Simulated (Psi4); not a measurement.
# Field calculation of BPH₄ (charge −1)

- system: BPH₄, charge −1, multiplicity 2, SMILES [BH2-]P
- method: B3LYP/aug-cc-pCVDZ, UKS, dispersion D2, sfX2C, in an applied electric field (Psi4 1.11)

The geometry comes from this level: GFN2-xTB.

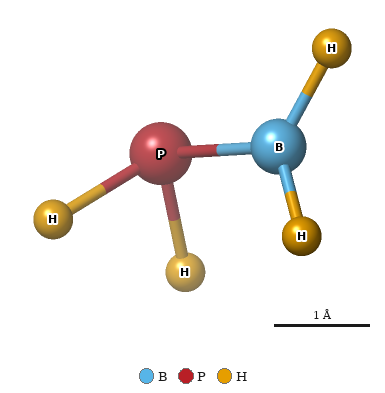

Figure 1. The structure (ball-and-stick view, seen at a tilt). Bond lengths as drawn: B–H 1.19 to 1.20 Å, B–P 1.84 Å and H–P 1.44 Å.

Key numbers

| quantity | value |
| --- | --- |
| outcome | converged |
| total energy | −369.351971 hartree |
| dispersion energy | −0.003237 hartree |
| basis functions | 99 |
| ⟨S²⟩ | 0.753 |
| hardware | 1 thread of Intel Xeon (Granite Rapids), 16 GiB of memory available, shared host |
| wall time | 6.3 s |
| peak memory | 0.59 GiB |

Also noted for this run: unbound anion.

The input (run.py)
```python
import psi4

psi4.set_memory('1600 MB')
psi4.set_num_threads(1)
psi4.set_output_file('bh4p.out', False)

m = psi4.geometry("""
-1 2
B
P 1 1.843581
H 1 1.195034 2 122.2939
H 1 1.18987 3 120.10823 2 179.85719
H 2 1.439747 1 104.93863 4 136.39751
H 2 1.440891 5 84.40769 1 -104.24065
units angstrom
symmetry c1
no_reorient
no_com
""")

psi4.set_options({
    'basis': 'aug-cc-pCVDZ',
    'reference': 'uks',
    'perturb_h': True,
    'perturb_with': 'dipole',
    'perturb_dipole': [0.0, 0.005, 0.0],
    'relativistic': 'x2c',
})

e_tot = psi4.energy("B3LYP-D2")
print(f'total energy {e_tot:.8f} hartree = {e_tot * 27.211386:.5f} eV')
```

Launch command:
```bash
python run.py
```

Output
```
Psi4 1.11 release

Relativistic analytic gradients are not implemented yet, re-routing to finite differences.

   => Loading Basis Set <=

    Name: AUG-CC-PCVDZ
    Role: ORBITAL
    Keyword: BASIS

   => B3LYP-D2: Empirical Dispersion <=

        s6 =       1.050000
    alpha6 =      20.000000
       sr6 =       1.100000

         ---------------------------------------------------------
                                   SCF
                              UKS Reference
                        1 Threads,   1525 MiB Core
         ---------------------------------------------------------

  ==> Geometry <==

    Molecular point group: c1
    Full point group: C1

    Geometry (in Angstrom), charge = -1, multiplicity = 2:

       Center              X                  Y                   Z               Mass
    ------------   -----------------  -----------------  -----------------  -----------------
         B            0.000307144653    -0.042798613542    -1.312061931969    11.009305360000
         P            0.000307144653    -0.042798613542     0.531519068031    30.973761998420
         H            0.000307144653     0.967385995663    -1.950523611699     1.007825032230
         H           -0.002258467531    -1.097284450831    -1.863282081719     1.007825032230
         H            0.962119873396     0.962208708619     0.902663219596     1.007825032230
         H           -0.972963305817     0.950555837090     0.908558110483     1.007825032230

  Running in c1 symmetry.

  Rotational constants: A =      2.87518  B =      0.43585  C =      0.41351 [cm^-1]
  Rotational constants: A =  86195.64995  B =  13066.47727  C =  12396.85148 [MHz]
  Nuclear repulsion =   46.189565014211674

  Charge       = -1
  Multiplicity = 2
  Electrons    = 25
  Nalpha       = 13
  Nbeta        = 12

  ==> Algorithm <==

  SCF Algorithm Type is DF.
  DIIS enabled.
  MOM disabled.
  Fractional occupation disabled.
  Guess Type is SAD.
  Energy threshold   = 1.00e-06
  Density threshold  = 1.00e-06
  Integral threshold = 1.00e-12

  ==> Primary Basis <==

  Basis Set: AUG-CC-PCVDZ
    Blend: AUG-CC-PCVDZ
    Number of shells: 45
    Number of basis functions: 99
    Number of Cartesian functions: 104
    Spherical Harmonics?: true
    Max angular momentum: 2

  ==> DFT Potential <==

   => LibXC <=

    Version 7.1.2

   => Composite Functional: B3LYP-D2 <=

    B3LYP-d2 Hyb-GGA Exchange-Correlation Functional

    Deriv               =              1
    GGA                 =           TRUE
    Meta                =          FALSE

    Exchange Hybrid     =           TRUE
    MP2 Hybrid          =          FALSE

   => Exchange Functionals <=

    0.0800   Slater exchange
    0.7200         Becke 88

   => Exact (HF) Exchange <=

    0.2000               HF

   => Correlation Functionals <=

    0.1900   Vosko, Wilk & Nusair (VWN5_RPA)
    0.8100   Lee, Yang & Parr

   => LibXC Density Thresholds  <==

    XC_HYB_GGA_XC_B3LYP:  1.00E-15

   => Molecular Quadrature <=

    Radial Scheme          =       TREUTLER
    Pruning Scheme         =           NONE
    Nuclear Scheme         =       TREUTLER

    Blocking Scheme        =         OCTREE
    BS radius alpha        =              1
    Pruning alpha          =              1
    Radial Points          =             75
    Spherical Points       =            302
    Total Points           =         132110
    Total Blocks           =           1056
    Max Points             =            255
    Max Functions          =             99
    Weights Tolerance      =       1.00E-15

   => Loading Basis Set <=

    Name: (AUG-CC-PCVDZ AUX)
    Role: JKFIT
    Keyword: DF_BASIS_SCF

   => Loading Basis Set <=

    Name: (AUG-CC-PCVDZ AUX)
    Role: DECON
    Keyword: BASIS_RELATIVISTIC

  ==> Integral Setup <==

  DFHelper Memory: AOs need 0.023 GiB; user supplied 0.781 GiB.
  SCF_SUBTYPE=INCORE selected. In-core MEM_DF algorithm will be used.
  Using in-core AOs.

  ==> MemDFJK: Density-Fitted J/K Matrices <==

    J tasked:                   Yes
    K tasked:                   Yes
    wK tasked:                   No
    Memory [MiB]:               800
    Algorithm:                 Core
    Schwarz Cutoff:           1E-12
    Mask sparsity (%):       0.3673
    Fitting Condition:        1E-10

   => Auxiliary Basis Set <=

  Basis Set: (AUG-CC-PCVDZ AUX)
    Blend: DEF2-UNIVERSAL-JKFIT
    Number of shells: 87
    Number of basis functions: 275
    Number of Cartesian functions: 324
    Spherical Harmonics?: true
    Max angular momentum: 4

  Cached 100.0% of DFT collocation blocks in 0.336 [GiB].

 OEINTS: Using relativistic (X2C) overlap, kinetic, and potential integrals.
  Perturbing V by 0.005000 mu(y).

  perturb_with = DIPOLE         ------------------------------------------------------------
         Spin-Free X2C Integrals at the One-Electron Level (SFX2C-1e)
         ------------------------------------------------------------

  ==> X2C Options <==

    Computational Basis: AUG-CC-PCVDZ
    X2C Basis: (AUG-CC-PCVDZ AUX)
    The X2C Hamiltonian will be computed in the X2C Basis

    Perturbing V by 0.005000 mu(y).

    Comparing only 99 out of 142 elements of H_Dirac

    The 1-norm of |H_X2C - H_Dirac| is: 51.276835798990

    WARNING: The X2C and Dirac Hamiltonians have substatially different eigenvalues!
             This is probably caused by the recontraction of the basis set.

  Minimum eigenvalue in the overlap matrix is 1.4620314438E-04.
  Reciprocal condition number of the overlap matrix is 1.6948507262E-05.
    Using symmetric orthogonalization.

  ==> Pre-Iterations <==

  SCF Guess: Superposition of Atomic Densities via on-the-fly atomic UHF (no occupation information).

   -------------------------
    Irrep   Nso     Nmo
   -------------------------
     A         99      99
   -------------------------
    Total      99      99
   -------------------------

  ==> Iterations <==

                           Total Energy        Delta E     RMS |[F,P]|

   @DF-UKS iter SAD:  -368.80889897350784   -3.68809e+02   0.00000e+00
   @DF-UKS iter   1:  -369.01889520498173   -2.09996e-01   7.36166e-03 ADIIS/DIIS
   @DF-UKS iter   2:  -368.06403421178760    9.54861e-01   1.13579e-02 ADIIS/DIIS
   @DF-UKS iter   3:  -369.32618294486042   -1.26215e+00   1.69883e-03 ADIIS/DIIS
   @DF-UKS iter   4:  -369.34993576994407   -2.37528e-02   5.34587e-04 ADIIS/DIIS
   @DF-UKS iter   5:  -369.35160998480745   -1.67421e-03   2.28021e-04 ADIIS/DIIS
   @DF-UKS iter   6:  -369.35194576140151   -3.35777e-04   5.02630e-05 DIIS
   @DF-UKS iter   7:  -369.35196534422494   -1.95828e-05   2.55156e-05 DIIS
   @DF-UKS iter   8:  -369.35197035221557   -5.00799e-06   6.94276e-06 DIIS
   @DF-UKS iter   9:  -369.35197084701218   -4.94797e-07   3.15753e-06 DIIS
   @DF-UKS iter  10:  -369.35197096752546   -1.20513e-07   3.61523e-07 DIIS
  Energy and wave function converged.

  ==> Post-Iterations <==

   Electrons on quadrature grid:
      Nalpha   =   13.0000137071 ; deviation = 1.371e-05
      Nbeta    =   11.9999935596 ; deviation = -6.440e-06
      Ntotal   =   25.0000072667 ; deviation = 7.267e-06

   @Spin Contamination Metric:   3.151586445E-03
   @S^2 Expected:                7.500000000E-01
   @S^2 Observed:                7.531515864E-01
   @S   Expected:                5.000000000E-01
   @S   Observed:                5.000000000E-01

    Orbital Energies [Eh]
    ---------------------

    Alpha Occupied:

       1A    -77.021402     2A     -6.513907     3A     -6.358624
       4A     -4.486522     5A     -4.485344     6A     -4.481096
       7A     -0.444700     8A     -0.277927     9A     -0.177126
      10A     -0.162869    11A     -0.121184    12A     -0.044929
      13A      0.046023

    Alpha Virtual:

      14A      0.093888    15A      0.121109    16A      0.122759
      17A      0.134375    18A      0.164575    19A      0.165413
      20A      0.182721    21A      0.199829    22A      0.203070
      23A      0.216445    24A      0.225097    25A      0.249773
      26A      0.253315    27A      0.296676    28A      0.313313
      29A      0.335211    30A      0.355666    31A      0.362058
      32A      0.382508    33A      0.391613    34A      0.416241
      35A      0.438251    36A      0.453786    37A      0.481828
      38A      0.487901    39A      0.499625    40A      0.517225
      41A      0.534116    42A      0.549375    43A      0.552239
      44A      0.556525    45A      0.565312    46A      0.575859
      47A      0.595683    48A      0.608145    49A      0.621635
      50A      0.676222    51A      0.681047    52A      0.702993
      53A      0.743584    54A      0.771607    55A      0.852036
      56A      0.859167    57A      0.894104    58A      0.912395
      59A      0.961924    60A      0.988041    61A      1.004059
      62A      1.045173    63A      1.057190    64A      1.070877
      65A      1.093345    66A      1.187930    67A      1.201159
      68A      1.224670    69A      1.241021    70A      1.329870
      71A      1.413368    72A      1.551960    73A      1.569105
      74A      1.665438    75A      1.779539    76A      1.854774
      77A      1.919187    78A      1.933559    79A      2.015914
      80A      2.082308    81A      2.126667    82A      2.235545
      83A      2.251623    84A      2.360569    85A      2.526914
      86A      2.595195    87A      8.391628    88A      8.466240
      89A      8.617256    90A     11.593655    91A     11.597899
      92A     11.609346    93A     11.627341    94A     11.629215
      95A     13.102434    96A     13.261419    97A     15.189465
      98A     15.857380    99A     16.112796

    Beta Occupied:

       1A    -77.021658     2A     -6.507749     3A     -6.358872
       4A     -4.486747     5A     -4.485715     6A     -4.481477
       7A     -0.438260     8A     -0.259802     9A     -0.166807
      10A     -0.156918    11A     -0.115377    12A     -0.043251

    Beta Virtual:

      13A      0.092762    14A      0.119964    15A      0.121676
      16A      0.127865    17A      0.134167    18A      0.164759
      19A      0.180313    20A      0.181949    21A      0.201796
      22A      0.211810    23A      0.216731    24A      0.226595
      25A      0.250825    26A      0.263045    27A      0.305788
      28A      0.314799    29A      0.337354    30A      0.363282
      31A      0.365663    32A      0.391401    33A      0.395589
      34A      0.421125    35A      0.441759    36A      0.456538
      37A      0.490827    38A      0.500511    39A      0.506101
      40A      0.521082    41A      0.540500    42A      0.559224
      43A      0.560500    44A      0.562249    45A      0.567240
      46A      0.577644    47A      0.609812    48A      0.613015
      49A      0.623584    50A      0.679556    51A      0.698993
      52A      0.710633    53A      0.744578    54A      0.777233
      55A      0.858658    56A      0.866636    57A      0.896594
      58A      0.917214    59A      0.965637    60A      0.993767
      61A      1.006218    62A      1.051514    63A      1.059112
      64A      1.078163    65A      1.115736    66A      1.191461
      67A      1.205732    68A      1.249279    69A      1.255546
      70A      1.348253    71A      1.422212    72A      1.561200
      73A      1.580806    74A      1.668977    75A      1.787150
      76A      1.863418    77A      1.925569    78A      1.940696
      79A      2.022779    80A      2.089770    81A      2.128559
      82A      2.244174    83A      2.258736    84A      2.361172
      85A      2.529907    86A      2.598577    87A      8.391339
      88A      8.466355    89A      8.617289    90A     11.593528
      91A     11.597790    92A     11.609151    93A     11.627175
      94A     11.629163    95A     13.107341    96A     13.264829
      97A     15.202679    98A     15.860712    99A     16.116387

    Final Occupation by Irrep:
              A
    DOCC [    12 ]
    SOCC [     1 ]
    NA   [    13 ]
    NB   [    12 ]

  @DF-UKS Final Energy:  -369.35197096752546

   => Energetics <=

    Nuclear Repulsion Energy =             46.1895650142116736
    One-Electron Energy =                -605.3004727707134407
    Two-Electron Energy =                 213.2041450278001093
    DFT Exchange-Correlation Energy =     -23.4419711260507810
    Empirical Dispersion Energy =          -0.0032371127729569
    VV10 Nonlocal Energy =                  0.0000000000000000
    Total Energy =                       -369.3519709675254035

  UHF NO Occupations:
  HONO-2 :   11  A 1.9996677
  HONO-1 :   12  A 1.9991080
  HONO-0 :   13  A 1.0000000
  LUNO+0 :   14  A 0.0008920
  LUNO+1 :   15  A 0.0003323
  LUNO+2 :   16  A 0.0001432
  LUNO+3 :   17  A 0.0001191

Computation Completed

Properties will be evaluated at   0.000000,   0.000000,   0.000000 [a0]

Properties computed using the SCF density matrix

 Multipole Moments:

 ------------------------------------------------------------------------------------
     Multipole            Electronic (a.u.)      Nuclear  (a.u.)        Total (a.u.)
 ------------------------------------------------------------------------------------

 L = 1.  Multiply by 2.5417464519 to convert [e a0] to [Debye]
 Dipole X            :          0.0103276           -0.0125702           -0.0022426
 Dipole Y            :         -1.8147376            1.7515755           -0.0631621
 Dipole Z            :          2.2031658           -1.1151425            1.0880233
 Magnitude           :                                                    1.0898574

 ------------------------------------------------------------------------------------

	total time  =          6 seconds =       0.10 minutes
```

Standard output
```
total energy -369.35197097 hartree = -10050.57905 eV
```
